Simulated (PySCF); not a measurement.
```yaml
atoms:
  - { symbol: Ge, position_ang: [1.4987, 0.3151, 1.7168] }
  - { symbol: O, position_ang: [-0.1939, 0.6329, 1.3305] }
  - { symbol: Ge, position_ang: [-1.0124, 1.8590, 0.1374] }
  - { symbol: F, position_ang: [-1.0016, -2.0849, 1.0586] }
  - { symbol: O, position_ang: [1.6816, -0.9887, 0.6870] }
  - { symbol: Ti, position_ang: [-0.1256, -1.0260, 0.0036] }
  - { symbol: O, position_ang: [0.8575, 0.4700, -1.5247] }
  - { symbol: O, position_ang: [0.1971, -2.1214, -1.2965] }
  - { symbol: O, position_ang: [-1.5819, -0.1993, -0.7854] }
  - { symbol: O, position_ang: [2.4115, 1.1204, 2.7295] }
  - { symbol: H, position_ang: [-2.3825, 1.9232, 0.9869] }
  - { symbol: H, position_ang: [-0.1958, 3.1923, 0.7869] }
  - { symbol: H, position_ang: [0.3229, 0.2670, -2.3103] }
  - { symbol: H, position_ang: [1.7757, 0.2196, -1.7165] }
  - { symbol: H, position_ang: [0.2266, -3.0791, -1.2118] }
  - { symbol: H, position_ang: [-2.4779, -0.5000, -0.5919] }
```

Geometry: GFN2-xTB.

All numbers below come from UKS PBE0, def2-TZVP-core on Ge Ti, pcH-1 on F H O, non-relativistic, mean-field spin-orbit, GIAO (PySCF 2.14.0, density-fitted response routines).

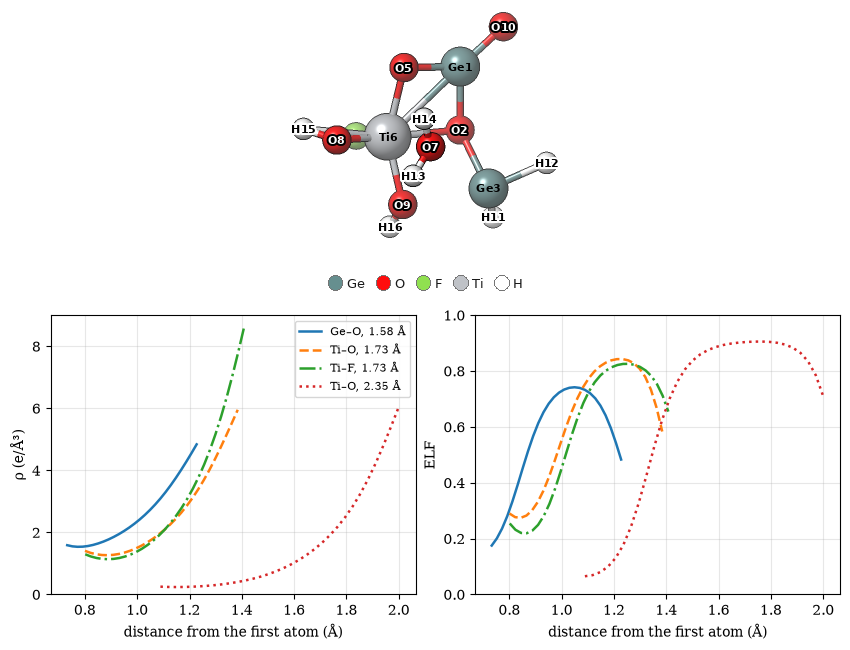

FGe$_{2}$H$_{4}$O$_{5}$Ti···H$_{2}$O (doublet). Total electron density and ELF along straight lines between neighbouring atoms. The curves leave out the atomic cores. The structure is drawn too.

Question: What can be read from the curves?

Answer: Ge–O (1.58 Å): ρ at the midpoint is about 1.5 e/Å³; the ELF peaks at about 0.75 in the valence shell of O, 0.5 Å from its nucleus, and is about 0.30 at the midpoint.
Ti–O (1.73 Å): ρ at the midpoint is about 1.3 e/Å³; the ELF peaks at about 0.85 in the valence shell of O, 0.5 Å from its nucleus, and drops to about 0.25 between the two atoms.
Ti–F (1.73 Å): the density is about 1.1 e/Å³ at the midpoint; the ELF peaks at about 0.85 in the valence shell of F, 0.5 Å from its nucleus, and drops to about 0.20 between the two atoms.
Ti6···O7 (2.35 Å): the density falls to about 0.24 e/Å³ on the way; the ELF is about 0.10 at the midpoint.

The PySCF run behind this (16 atoms in its input) needed 14 min of wall time on one thread of Intel Xeon 6975P-C, with a peak memory of 2.6 GiB. The host was shared with other jobs.
